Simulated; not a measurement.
# Os in [Kr] 4d10 4f14 5s2 5p5.75 5d6.25 6s2: an all-electron calculation

Aim: the levels, the sizes of the orbitals and the parts of the energy of neutral osmium.

Method: scalar-relativistic Kohn-Sham, PBE, spin-polarised, spherical densities, finite nucleus; open shells are filled with parallel spins first. Code: a radial shooting solver on a logarithmic mesh, Libxc functionals.

**1. The atom as given**

| Property | Result |
| --- | --- |
| element | osmium (Z = 76) |
| charge | 0 |
| electrons | 76 |
| configuration | [Kr] 4d10 4f14 5s2 5p5.75 5d6.25 6s2 |
| nuclear rms radius | 5.4126 fm |

In the logs a row gives level, spin channel, occupation and eigenvalue; Etot, Ekin, Encl (electron-nucleus), Eh (Hartree) and Exc are energies, all in hartree; err is the last residual, it the number of iterations.

**2. The calculation**

Settings of this run:

```text
Z 76
configuration [Kr] 4d10 4f14 5s2 5p5.75 5d6.25 6s2
relativity scalar-relativistic
functional pbe,pbe
spin polarised
nucleus finite rms 5.4126 fm
c 137.035999084
```

The log of the run:

```text
1s      1   1.0000       -2713.81514452
2s      1   1.0000        -472.68636802
2p      1   3.0000        -411.70858345
3s      1   1.0000        -110.01552728
3p      1   3.0000         -92.10178101
3d      1   5.0000         -72.05930822
4s      1   1.0000         -23.23287094
4p      1   3.0000         -17.35493804
4d      1   5.0000         -10.04888171
4f      1   7.0000          -1.93385132
5s      1   1.0000          -3.40548493
5p      1   3.0000          -1.91627210
5d      1   5.0000          -0.27345807
6s      1   1.0000          -0.24551450
1s      2   1.0000       -2713.81421561
2s      2   1.0000        -472.67826480
2p      2   3.0000        -411.70164928
3s      2   1.0000        -110.01244069
3p      2   3.0000         -92.09824521
3d      2   5.0000         -72.05335857
4s      2   1.0000         -23.22456574
4p      2   3.0000         -17.34710236
4d      2   5.0000         -10.03963014
4f      2   7.0000          -1.91775997
5s      2   1.0000          -3.33625320
5p      2   2.7500          -1.83024573
5d      2   1.2500          -0.18417120
6s      2   1.0000          -0.20032150
Etot -17250.40350043786
Ekin 19111.8376804847
Encl -42744.87241071257
Eh 6720.812548962288
Exc -338.181319172278
err 7.971779732537321e-09
it 16
```

**3. Radial structure**

Radial moments (bohr):

```
  level  occupation  energy (eV)      <r>  outermost maximum (interpolated)  90 % within  nodes
  1s up           1       -73847  0.01774                            0.0110       0.0323      0
1s down           1       -73847  0.01774                            0.0110       0.0323      0
  2s up           1     -12862.5  0.07491                            0.0634        0.116      1
2s down           1     -12862.2  0.07491                            0.0634        0.116      1
  2p up           3     -11203.2  0.06728                            0.0522        0.110      0
2p down           3     -11203.0  0.06728                            0.0522        0.110      0
  3s up           1      -2993.7   0.1939                             0.179        0.284      2
3s down           1      -2993.6   0.1939                             0.179        0.284      2
  3p up           3      -2506.2   0.1945                             0.177        0.291      1
3p down           3      -2506.1   0.1945                             0.177        0.291      1
  3d up           5      -1960.8   0.1762                             0.144        0.273      0
3d down           5      -1960.7   0.1762                             0.144        0.273      0
  4s up           1      -632.20   0.4319                             0.405        0.620      3
4s down           1      -631.97   0.4319                             0.405        0.620      3
  4p up           3      -472.25   0.4594                             0.425        0.667      2
4p down           3      -472.04   0.4594                             0.425        0.667      2
  4d up           5      -273.44   0.4891                             0.435        0.732      1
4d down           5      -273.19   0.4889                             0.435        0.731      1
  5s up           1      -92.668    1.008                             0.915         1.44      4
5s down           1      -90.784    1.002                             0.911         1.44      4
  4f up           7      -52.623   0.5576                             0.406        0.911      0
4f down           7      -52.185   0.5547                             0.406        0.904      0
  5p up           3      -52.144    1.171                              1.03         1.70      3
5p down        2.75      -49.804    1.165                              1.03         1.70      3
  5d up           5       -7.441    1.773                              1.35         2.79      2
  6s up           1       -6.681    2.906                              2.43         4.33      5
6s down           1       -5.451    3.085                              2.53         4.64      5
5d down        1.25       -5.012    1.861                              1.35         3.01      2
```

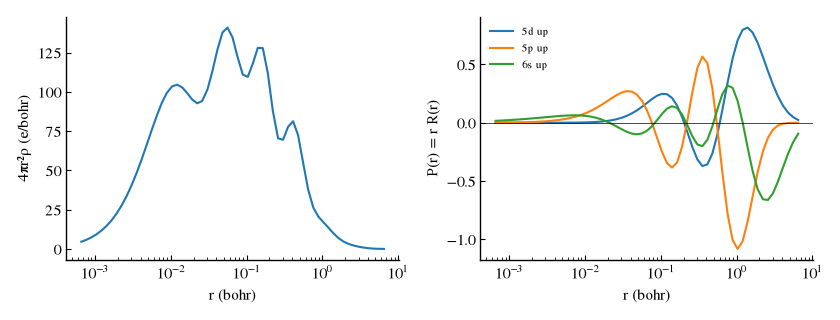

Radial density (left) and radial functions of outer levels (right).

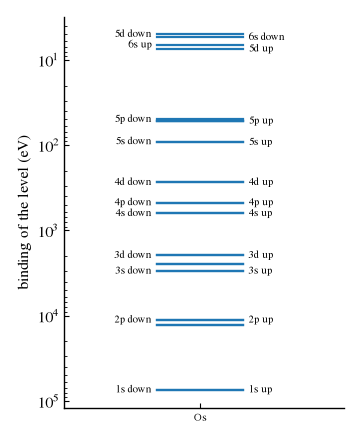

Level scheme on a logarithmic scale; filled levels blue, empty ones red.

Slater integrals of the outer shells (eV):

```
integral  shells   value
      F0  6s, 6s   8.460
      F0  6s, 5d   9.976
      G2  6s, 5d   2.646
      F0  6s, 5p  10.636
      G1  6s, 5p   0.752
      F0  5d, 5d  13.986
      F2  5d, 5d   7.095
      F4  5d, 5d   4.636
      F0  5d, 5p  16.451
      F2  5d, 5p   7.828
```

X-ray form factor f at sin θ/λ (1/Å): 0.05: 74.83, 0.15: 68.07, 0.25: 60.44, 0.4: 50.54, 0.6: 40.30, 1: 26.71, 1.5: 17.99.

**4. Results**

```
                        quantity                     value
                    total energy       -17250.4035 hartree
exchange-correlation share of it                    1.96 %
                            −T/E                    1.1079
          highest occupied level        5d down, -5.012 eV
    most extended occupied level  6s down, <r> = 3.08 bohr
 radius at density 0.001 e/bohr³                 4.60 bohr
    maxima of the radial density                         4
```

What this shows: The radial density shows 4 maxima for 6 occupied principal shells; where shells overlap, one shows as a shoulder or not at all. Relativity lifts −T/E to 1.108. This is not the tabulated ground configuration, so its levels and sizes aren't those of the ground state, and no measured value stands beside it.

Time and hardware: the run behind this took 0.23 s of wall time on one thread (processor not recorded).
